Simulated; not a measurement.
**Quasiparticle gap of MgI2/MgI2 (1T bilayer)**

How far does one-shot GW move the PBE gap of MgI2/MgI2 (1T bilayer)?

Calculated with an electronic-structure code; PBE, then G0W0 on it, plane waves, PAW.

## Step 1: The structure

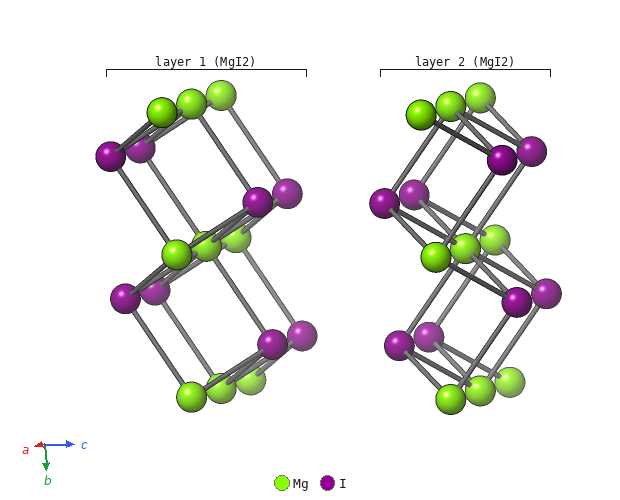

The starting structure, seen from the side, with the c axis across the page (magnesium green, iodine purple). 2×2×1 cells are drawn. Some periodic images of atoms are drawn too.

The cell holds 6 atoms: 2 Mg and 4 I. Its edges and angles: a = 4.210 Å, b = 4.210 Å, c = 47.000 Å, α = 90.0°, β = 90.0°, γ = 120.0°. Regions: layer 1 (MgI2), 3 atoms (1 Mg and 2 I); layer 2 (MgI2), 3 atoms (1 Mg and 2 I). Vacuum lies along c.

As a file:

```cif
data_structure
_symmetry_space_group_name_H-M 'P 1'
_symmetry_Int_Tables_number 1
_cell_length_a 4.2100
_cell_length_b 4.2100
_cell_length_c 47.0000
_cell_angle_alpha 90.000
_cell_angle_beta 90.000
_cell_angle_gamma 120.000
_cell_volume 721.43
loop_
_atom_site_label
_atom_site_type_symbol
_atom_site_fract_x
_atom_site_fract_y
_atom_site_fract_z
_atom_site_occupancy
Mg1 Mg 0.00000 0.00000 0.43043 1
I2 I 0.33333 0.66667 0.46596 1
I3 I 0.66667 0.33333 0.39489 1
Mg4 Mg 0.00000 0.00000 0.56957 1
I5 I 0.66667 0.33333 0.60511 1
I6 I 0.33333 0.66667 0.53404 1
```

The start is a generated structure, not a measured one. At the settings of the band run the largest force is still 0.09 eV/Å. Spin-orbit coupling is left out unless a step names it. The default PAW set here is soft_2. Its files were made with PBE. The Coulomb interaction is cut off across the vacuum.

## Step 2: Relaxation

Gaps follow bond lengths, so the structure is brought to rest first.

This step: DFT, PBE-D3(BJ), plane waves, PAW.

The input, input.yaml:

```yaml
crystal:
  lattice:
    - [4.21, 0.0, 0.0]
    - [-2.105, 3.6459669499, 0.0]
    - [0.0, 0.0, 47.0]
  atoms:
    - { symbol: Mg, position: [0.0, 0.0, 0.4304255319] }
    - { symbol: I, position: [0.3333333333, 0.6666666667, 0.4659574468] }
    - { symbol: I, position: [0.6666666667, 0.3333333333, 0.3948936171] }
    - { symbol: Mg, position: [0.0, 0.0, 0.5695744681] }
    - { symbol: I, position: [0.6666666667, 0.3333333333, 0.6051063829] }
    - { symbol: I, position: [0.3333333333, 0.6666666667, 0.5340425532] }
  periodic: [true, true, false]
kpoints:
  mp_grid: { grid: [6, 6, 1] }
hamiltonian:
  xc: pbe
  dispersion: d3bj
scf:
  occupations: { method: fermi_dirac, width: 0.02 }
relax:
  f_tol: 0.01
  max_steps: 100
  cell: {}
```

Launch:

```sh
> dft run input.yaml --threads 4 --pin off --max-ram 17510MiB --backend cpu --events-out ev --progress --plain --runs-dir out
```

Numbers of over 12 decimals in the logs are rounded to 6 here.

Output:

```text
Engine: dft, aarch64-unknown-linux-gnu
Pseudopotentials: kind: paw
Pseudopotential: Mg, paw, valence charge 10, recommended cutoff 420 eV (normal), Mg.paw
Pseudopotential: I, paw, valence charge 17, recommended cutoff 420 eV (normal), I.paw
Functional definition: PBE
  parameter kappa = 0.804
  parameter beta = 0.066725
  exchange = pbe_x(kappa = kappa, mu = beta*pi^2/3)
  correlation = pbe_c(beta = beta)
Crystal: 6 atoms, lattice volume = 721.427 Å³
Basis set: ecut = 420 eV, 13939 PW (Γ), exchange–correlation on 60×60×640 points (8 copies of the dense FFT grid, shifted against one another)
Bands: 53, of which v1, the nominal top of the filled ones, is band 44 counted from 1 (43 counted from 0)
Symmetry: 12 space group operations
Space group: P-6m2 (ITA 187), of the structure as read, at distance tolerance 9.0e-5 Å
k-points: 7 of 36 (time reversal used)
Non-local potential: Mg, projectors of the file, l = 0: 3, l = 1: 2, l = 2: 1
Non-local potential: I, projectors of the file, l = 0: 2, l = 1: 2, l = 2: 2, l = 3: 2
PAW form: soft (Blöchl's): semilocal exchange-correlation on the pseudo side does not see the compensation charge
PAW one-centre angular grid: Mg, 110 points (default); XC on 64 Gauss nodes
PAW one-centre angular grid: I, 590 points (default); XC on 64 Gauss nodes
Initial density: superposition of atomic densities (neutral atoms: chi_scale 0, normalization atom), corrected by the library's trained network
Initial wavefunctions: pseudopotential atomic-orbital guess
Functional: x = pbe(κ = 0.804, μ = 0.219515), c = pbe(β = 0.066725)
SCF iter   1: F=—  HF=-33906.676252 eV  |F-HF|=—  |Δ(HF+E_count)|=         —  Δρ=6.22e-4  dr2=1.09e-2  ethr=1.77e-3  ⟨swp⟩=23.4  Hψ=2670  notcnv=0  defer=4
preconditioner: auto → Resta (q_TF=auto, 1.921 Å⁻¹)  ε∞=1.6  [insulator: Δε(μ)=2.900 eV  Ē_g=9.857 eV  σ=0.020 eV  W_gap=1.00  n_scr=106 (ndim 8)  ℏωp=7.8 eV  f_vac=0.710  D(μ)=0.00/eV (n_scr^D=0)  ε∞_Penn≈1.6  vacuum switching on, ρ_ref=7.0e-3 e/Å³]
SCF iter   2: F=—  HF=-33906.672351 eV  |F-HF|=—  |Δ(HF+E_count)|=   3.90e-3  Δρ=3.37e-4  dr2=2.73e-3  ethr=1.24e-5  ⟨swp⟩=6.0  Hψ=1120  notcnv=0  defer=25
SCF iter   3: F=—  HF=-33906.672142 eV  |F-HF|=—  |Δ(HF+E_count)|=   2.09e-4  Δρ=1.81e-4  dr2=2.88e-4  ethr=3.11e-6  ⟨swp⟩=3.0  Hψ=491  notcnv=0  defer=25
SCF iter   4: F=—  HF=-33906.672430 eV  |F-HF|=—  |Δ(HF+E_count)|=   2.88e-4  Δρ=6.77e-5  dr2=6.12e-5  ethr=3.28e-7  ⟨swp⟩=3.4  Hψ=672  notcnv=0  defer=25
SCF iter   5: F=—  HF=-33906.672297 eV  |F-HF|=—  |Δ(HF+E_count)|=   1.32e-4  Δρ=2.31e-5  dr2=2.90e-6  ethr=6.95e-8  ⟨swp⟩=2.9  Hψ=485  notcnv=0  defer=25
SCF iter   6: F=—  HF=-33906.672303 eV  |F-HF|=—  |Δ(HF+E_count)|=   5.71e-6  Δρ=6.10e-6  dr2=1.94e-7  ethr=3.29e-9  ⟨swp⟩=3.0  Hψ=674  notcnv=0  defer=25
SCF iter   7: F=-33906.672304 eV  HF=-33906.672303 eV  |F-HF|=2.04e-7  |Δ(HF+E_count)|=   1.50e-7  Δρ=1.53e-6  dr2=1.31e-8  ethr=1.14e-10  ⟨swp⟩=7.0  Hψ=1356  notcnv=0
SCF 1 converged in 7 iterations: F = -33906.672304 eV  dr2 = 1.31e-8
  greatest PAW one-centre occupation: 1.000 electrons in one spin orbital (limit 2), on the Mg atom at site 3 (counted from 0), in its partial waves of l = 0
relax step   1: F+E_penalty+E_count = -33906.67230356 eV  Δ(F+E_penalty+E_count) = +0.000e0 eV  max|allowed force component| = 1.489e0 eV/Å  Δτ_max = 0.0000 Å  P = -1.928 N/m  Ω = 721.427 Å³  fix = [c, alpha, beta]  reactions: c -0.000 N/m  (7 SCF iters, dr2 threshold 1.00e-7 eV, accepted)
[...]
relax step   2: F+E_penalty+E_count = -33906.95745030 eV  Δ(F+E_penalty+E_count) = -2.851e-1 eV  max|allowed force component| = 2.676e-1 eV/Å  Δτ_max = 0.1976 Å  P = -0.232 N/m  Ω = 719.055 Å³  energy of the carried Pulay correction = +5.706e-5 eV  fix = [c, alpha, beta]  reactions: c -0.000 N/m  (6 SCF iters, dr2 threshold 6.00e-7 eV, accepted)
[...]
relax step   3: F+E_penalty+E_count = -33907.07841898 eV  Δ(F+E_penalty+E_count) = -1.210e-1 eV  max|allowed force component| = 1.654e-1 eV/Å  Δτ_max = 0.1949 Å  P = -0.648 N/m  Ω = 706.702 Å³  energy of the carried Pulay correction = +3.572e-4 eV  fix = [c, alpha, beta]  reactions: c -0.000 N/m  (7 SCF iters, dr2 threshold 6.00e-7 eV, accepted)
[...]
relax step   4: F+E_penalty+E_count = -33907.12326492 eV  Δ(F+E_penalty+E_count) = -4.485e-2 eV  max|allowed force component| = 1.836e-1 eV/Å  Δτ_max = 0.1459 Å  P = -0.235 N/m  Ω = 693.537 Å³  energy of the carried Pulay correction = +6.828e-4 eV  fix = [c, alpha, beta]  reactions: c -0.000 N/m  (7 SCF iters, dr2 threshold 6.00e-7 eV, accepted)
[...]
relax step   5: F+E_penalty+E_count = -33907.14332875 eV  Δ(F+E_penalty+E_count) = -2.006e-2 eV  max|allowed force component| = 2.414e-2 eV/Å  Δτ_max = 0.1344 Å  P = +0.049 N/m  Ω = 693.511 Å³  energy of the carried Pulay correction = +6.835e-4 eV  fix = [c, alpha, beta]  reactions: c +0.000 N/m  (7 SCF iters, dr2 threshold 6.00e-7 eV, accepted)
[...]
relax step   6: F+E_penalty+E_count = -33907.14401473 eV  Δ(F+E_penalty+E_count) = -6.860e-4 eV  max|allowed force component| = 1.971e-3 eV/Å  Δτ_max = 0.0285 Å  P = -0.024 N/m  Ω = 693.377 Å³  energy of the carried Pulay correction = +6.868e-4 eV  fix = [c, alpha, beta]  reactions: c -0.000 N/m  (7 SCF iters, dr2 threshold 3.64e-8 eV, accepted)
[...]
relax step   7: F+E_penalty+E_count = -33907.14331094 eV  Δ(F+E_penalty+E_count) = +7.038e-4 eV  max|allowed force component| = 2.001e-3 eV/Å  Δτ_max = 0.0000 Å  P = -0.023 N/m  Ω = 693.377 Å³  fix = [c, alpha, beta]  reactions: c -0.000 N/m  stress off target by 2.31e-2 N/m on what of the cell is left free  SCF on the basis re-selected at this cell (its energy is not comparable with the rows above)  (6 SCF iters)
basis re-selected at this cell: Δ(F+E_penalty+E_count) = +7.038e-4 eV, ΔP = +0.001 N/m vs the last step (what re-selecting the basis moved, of the pressure what is left beyond the Pulay correction that the steps carried, after the strain that the cell walked since its last selection, with what the two solves' SCF thresholds leave and, on support functions, any second-order correction that the steps lacked; it is no m [...]
SCF converged after 6 iterations
Free energy (F): -33907.143311 eV
Harris-Foulkes:  -33907.143311 eV  (|F-HF|=5.09e-11)
Internal energy: -33907.143311 eV  (E = F + TS)
E sigma→0 (E₀):  -33907.143311 eV
Fermi energy:    -4.566673 eV
--- Per-component energies (eV) ---
  E_band       = -3232.254337
  E_kinetic    = 907.985531
  E_local      = -348100.646777  (includes V_loc(G=0)·N_el)
  E_nonlocal   = -171.195809
  E_hartree    = 173224.352667
  E_xc         = -570.461976
  E_vxc        = -589.521972  (∫ρ·V_xc dr)
  E_paw        = -19852.630879  (= ΣΔE_a)
  E_vpaw       = -1727.579972  (= ΣTr[D̂ρ^β])
  E_aug_tail   = -0.000071  (compensation charges beyond the density's cutoff)
  E_ewald      = 160657.016040
  E_disp       = -1.562037  (pairwise vdW)
  E_smearing   = -0.000000  (= −TS)
  E_closure    = -0.000000  (closes the sum)
  Σ components = -33907.143311   (vs F -33907.143311, Δ=0.00e0)
--- Forces (eV/Å), atoms counted from 1 ---
  atom   1  Mg     0.00000000    -0.00000000    -0.00200094
  atom   2  I      0.00000000    -0.00000000    -0.00171299
  atom   3  I     -0.00000000     0.00000000    -0.00044880
  atom   4  Mg     0.00000000    -0.00000000     0.00200094
  atom   5  I     -0.00000000     0.00000000     0.00044880
  atom   6  I      0.00000000    -0.00000000     0.00171299
  max |Σ_I F_I| component: 6.51e-19 eV/Å
--- 2D stress c σ (N/m, compression-positive) ---
       -0.023127       0.000000       0.000000
        0.000000      -0.023127       0.000000
        0.000000       0.000000       0.000000
  P = ½ c Tr σ = -0.0231 N/m
--- Relaxed structure (6 steps of the walk, 6 accepted, 1 SCFs on fresh bases) ---
  F+E_penalty+E_count = -33907.14331094 eV   max|allowed force component| = 2.001e-3 eV/Å   (the final SCF, on the basis selected at the relaxed cell)
  cell:  # Å, volume = 693.3771 Å³
    - [4.127343, 0.0, 0.0]
    - [-2.063671, 3.574384, 0.0]
    - [0.0, 0.0, 47.0]
  atoms:
    - { symbol: Mg, position: [0, 0, 0.420163] }
    - { symbol: I, position: [0.333333, 0.666667, 0.455924] }
    - { symbol: I, position: [0.666667, 0.333333, 0.384371] }
    - { symbol: Mg, position: [0, 0, 0.579837] }
    - { symbol: I, position: [0.666667, 0.333333, 0.615629] }
    - { symbol: I, position: [0.333333, 0.666667, 0.544076] }
```

It took 40 s on 4 threads of Arm Neoverse V1, shared host; peak memory 1.1 GiB.

Step by step:

```tsv
step	energy less that of the first step (eV)	largest force component (eV/Å)	volume (Å³)
1	0.0000	1.4894	721.43
2	-0.2851	0.2676	719.05
3	-0.4061	0.1654	706.70
4	-0.4510	0.1836	693.54
5	-0.4710	0.0241	693.51
6	-0.4717	0.0020	693.38
7*	-0.4710	0.0020	693.38
```

Relaxation steps marked * repeat the geometry before them on a plane-wave basis chosen anew for their cell, so energy and pressure can jump there.

The run keeps the 12 symmetry operations that it works with, so distortions that break them were not tested.

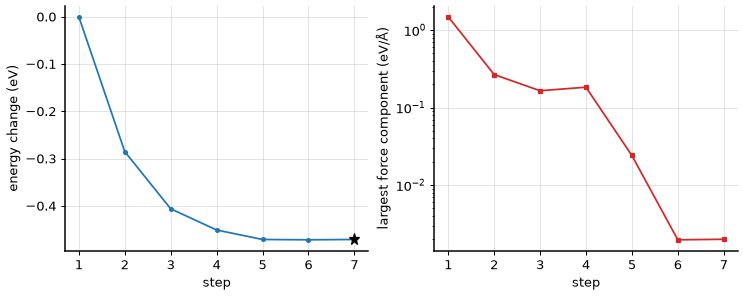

Energy and largest force along the relaxation. Stars mark steps on a basis chosen anew.

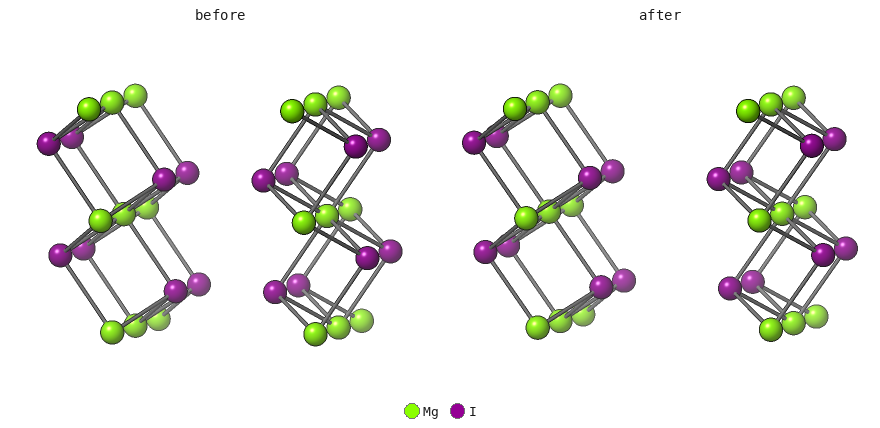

The structure before and after the relaxation, drawn at the same scale.

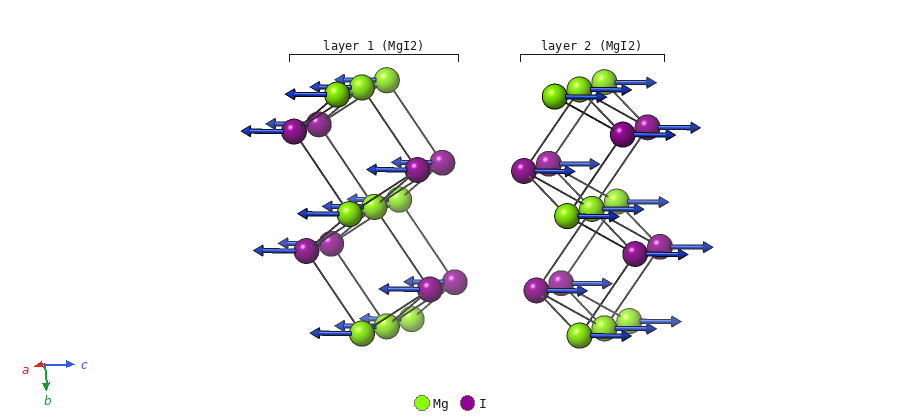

Displacements in the relaxation, exaggerated, measured against the changing cell; the longest in the cell stands for 0.49 Å. 2×2×1 cells are drawn. Some periodic images of atoms are drawn too.

```tsv
cell as run	before	after	change
a (Å)	4.210	4.127	-2.0 %
b (Å)	4.210	4.127	-2.0 %
```

The atoms that moved most (Å, along periodic axes as changes of fractional coordinates times the final cell, across vacuum about the mean position):

```tsv
atom	dx	dy	dz	length
I3	0.000	0.000	-0.495	0.495
I5	0.000	0.000	0.495	0.495
Mg1	0.000	0.000	-0.482	0.482
Mg4	0.000	0.000	0.482	0.482
I6	0.000	0.000	0.472	0.472
I2	0.000	0.000	-0.472	0.472
```

The relaxed structure:

```xyz
6
Lattice="4.1273 0.0000 0.0000 -2.0637 3.5744 0.0000 0.0000 0.0000 47.0000" Properties=species:S:1:pos:R:3
Mg    0.0000    0.0000   19.7476
I     0.0000    2.3829   21.4284
I     2.0637    1.1915   18.0655
Mg    0.0000    0.0000   27.2524
I     2.0637    1.1915   28.9345
I     0.0000    2.3829   25.5716
```

## Step 3: The PBE band structure

The cheap functional maps the bands first; the places of the edges decide which points the dearer methods must see.

This step: DFT, PBE, plane waves, PAW.

The cell differs from the one that the last finished run ended in (c 47.000 → 44.900 Å).

The input, input.yaml:

```yaml
crystal:
  lattice:
    - [4.1273425794, 0.0, 0.0]
    - [-2.0636712897, 3.5743835239, 0.0]
    - [0.0, 0.0, 44.9]
  atoms:
    - { symbol: Mg, position: [0.0, 0.0, 0.4164287295] }
    - { symbol: I, position: [0.3333333333, 0.6666666667, 0.4538628034] }
    - { symbol: I, position: [0.6666666667, 0.3333333333, 0.3789632776] }
    - { symbol: Mg, position: [0.0, 0.0, 0.5835712705] }
    - { symbol: I, position: [0.6666666667, 0.3333333333, 0.6210367224] }
    - { symbol: I, position: [0.3333333333, 0.6666666667, 0.5461371966] }
  periodic: [true, true, false]
kpoints:
  mp_grid: { grid: [6, 6, 1] }
  band_path:
    path:
      - [0, 0, 0]
      - [0.5, 0, 0]
      - [0.3333333333333, 0.3333333333333, 0]
      - [0, 0, 0]
    npoints: 10
hamiltonian:
  xc: pbe
scf:
  occupations: { method: fermi_dirac, width: 0.02 }
  n_extra_bands: 6
output:
  eigenvalues: true
  forces: true
  stress: true
  write_density: true
  write_potential: true
  elf: true
  volumetric_format: npy
```

Output:

```text
[...]
Crystal: 6 atoms, lattice volume = 662.396 Å³
Basis set: ecut = 420 eV, 12787 PW (Γ), exchange–correlation on 60×60×640 points (8 copies of the dense FFT grid, shifted against one another)
Bands: 50, of which v1, the nominal top of the filled ones, is band 44 counted from 1 (43 counted from 0)
Symmetry: 12 space group operations
[...]
k-points: 7 of 36 (time reversal used)
[...]
SCF iter   1: F=—  HF=-33905.584336 eV  |F-HF|=—  |Δ(HF+E_count)|=         —  Δρ=5.52e-4  dr2=5.57e-3  ethr=1.77e-3  ⟨swp⟩=22.7  Hψ=2417  notcnv=0
[...]
SCF iter   6: F=-33905.581259 eV  HF=-33905.581259 eV  |F-HF|=5.21e-7  |Δ(HF+E_count)|=   3.53e-6  Δρ=2.90e-6  dr2=5.47e-8  ethr=1.14e-10  ⟨swp⟩=25.7  Hψ=3557  notcnv=0
SCF 1 converged in 6 iterations: F = -33905.581259 eV  dr2 = 5.47e-8
[...]
NSCF: frozen V_eff on 31 k-points
WARN: The input density's exchange-correlation potential varies sharply where the density is thin. Do not read a vacuum level from v_tot or v_xc, or from such a field of the output density. On a cell that repeats whose density bears no net charge and no dipole along the vacuum's axis use v_es (v_loc + v_h of the components); under efield.dipole_correction with no amplitude use v_es + v_field, which holds any external [...]
SCF converged after 6 iterations
Free energy (F): -33905.581259 eV
[...]
Internal energy: -33905.581259 eV  (E = F + TS)
E sigma→0 (E₀):  -33905.581259 eV
Fermi energy:    -4.566605 eV
[...]
--- Forces (eV/Å), atoms counted from 1 ---
  atom   1  Mg     0.00000000     0.00000000    -0.01789231
  atom   2  I      0.00000000     0.00000000     0.01398031
  atom   3  I     -0.00000000    -0.00000000    -0.09281540
  atom   4  Mg    -0.00000000     0.00000000     0.01789231
  atom   5  I     -0.00000000    -0.00000000     0.09281540
  atom   6  I     -0.00000000     0.00000000    -0.01398031
  max |Σ_I F_I| component: 2.43e-17 eV/Å
--- 2D stress c σ (N/m, compression-positive) ---
        1.824803       0.000000       0.000000
        0.000000       1.824803       0.000000
        0.000000       0.000000       0.000000
  P = ½ c Tr σ = 1.8248 N/m
--- Band table (eV; the first three rows and the last of 7) ---
  k-point 0: bands = [... 40 lower, -6.3600, -6.3600, -6.3265, -6.3265, -2.3752, -1.9879 (-1.9879°), -1.4325 (-1.4325°), -1.3437 (-1.3437°), ... 2 higher]
  k-point 1: bands = [... 40 lower, -6.8980, -6.7168, -6.4573, -6.4191, -1.6746, -1.4574 (-1.4574°), -0.8951 (-0.8951°), -0.7010 (-0.7011°), ... 2 higher]
  k-point 2: bands = [... 40 lower, -7.1577, -6.7701, -6.7163, -6.6735, -2.3228, -2.1833, -1.0221, -0.6789 (-0.6789°), ... 2 higher]
  k-point 6: bands = [... 40 lower, -7.4390, -7.1954, -7.1440, -6.9081, -2.0621, -1.7986, -0.3062, -0.1533, ... 2 higher]
  ° read free of the cell's end (the report's vacuum.weakly_bound_levels)
```

The job ended after 22 s (4 threads; peak memory 1.5 GiB; 85 s of CPU time).

In the SCF lines HF is the Harris–Foulkes energy and dr2 the Hartree energy of the density residual, in eV; the loop may stop once dr2 is under the threshold and the program's other checks hold. Hψ counts applications of the Hamiltonian.

Numbers from this step:

```
filled bands                    : 44
gap                             : 3.524 eV
valence top at                  : Γ
conduction bottom at            : M
least direct gap                : 3.951 eV
cell height                     : 44.90 Å
thickness between outer atoms   : 10.87 Å
ionisation potential (top face) : 6.327 eV
electron affinity (top face)    : 2.803 eV
```

The gap is indirect, with the least direct gap 0.43 eV higher.

The electronic bands at the labelled points (eV, zero at the top of the highest nominally filled band):

```tsv
point	band 41	band 42	band 43	band 44	band 45	band 46	band 47	band 48
Γ	-0.03	-0.03	0.00	0.00	3.95	4.34	4.89	4.98
M	-0.94	-0.59	-0.52	-0.48	3.52	3.71	5.30	5.40
K	-1.11	-0.87	-0.82	-0.58	4.26	4.53	6.02	6.17
Γ	-0.03	-0.03	0.00	0.00	3.95	4.34	4.89	4.98
```

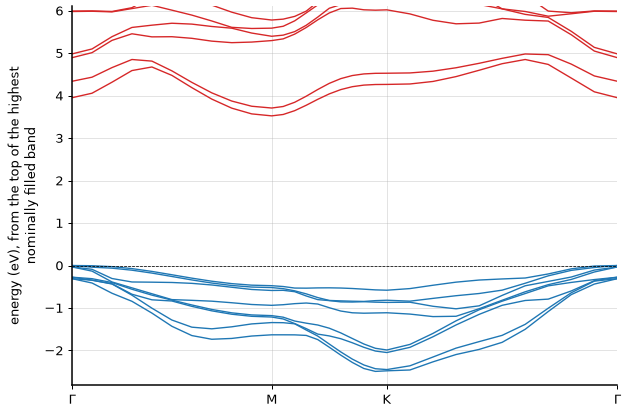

Electronic bands along the path; lines of filled and empty bands in two colours.

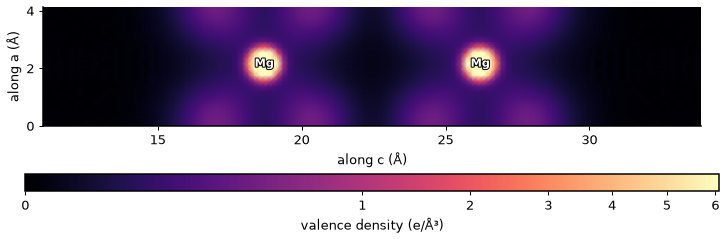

Valence density in the ca plane at fractional y = 0.000, with atoms of Mg within 0.2 Å of it. It is the smooth field of the valence electrons, not physical close to the nuclei. The map starts off the cell's origin, so that atoms lie inside it. The colour scale is stretched toward low values. The far vacuum is left out of the map.

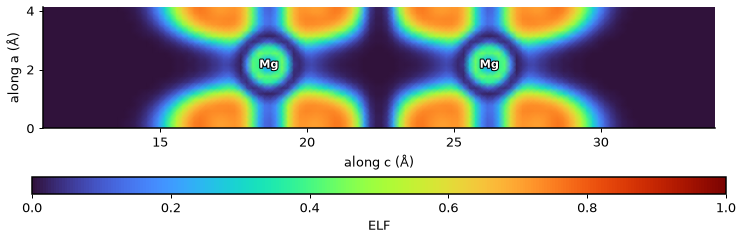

ELF in the ca plane at fractional y = 0.000, with atoms of Mg within 0.2 Å of it. It is the smooth field of the valence electrons, not physical close to the nuclei. The map starts off the cell's origin, so that atoms lie inside it. The far vacuum is left out of the map.

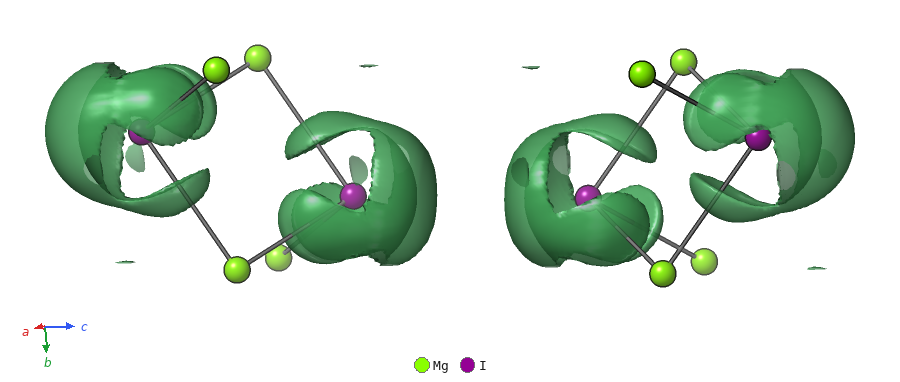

Surface of ELF = 0.75.

[end of part 1 of 2]

[Paths, hosts, dates, memory and timing lines, banners, echoed tables and standing remarks are left out of the program output.]

[Logs are printed without paths, hosts, clocks, repeated set-up lines and the standing remarks that a program may print on its own settings, such as how far it seeks lower states.]

[Runs of the session that timed out or met a known fault of the program may be left out.]

[Cells called generated may have been cut or substituted from an entry of the Crystallography Open Database or the Materials Project.]

[Hosts, paths, dates, database ids (printed as entryN), source tags and the programs' standing remarks are cut or masked in the printed files.]
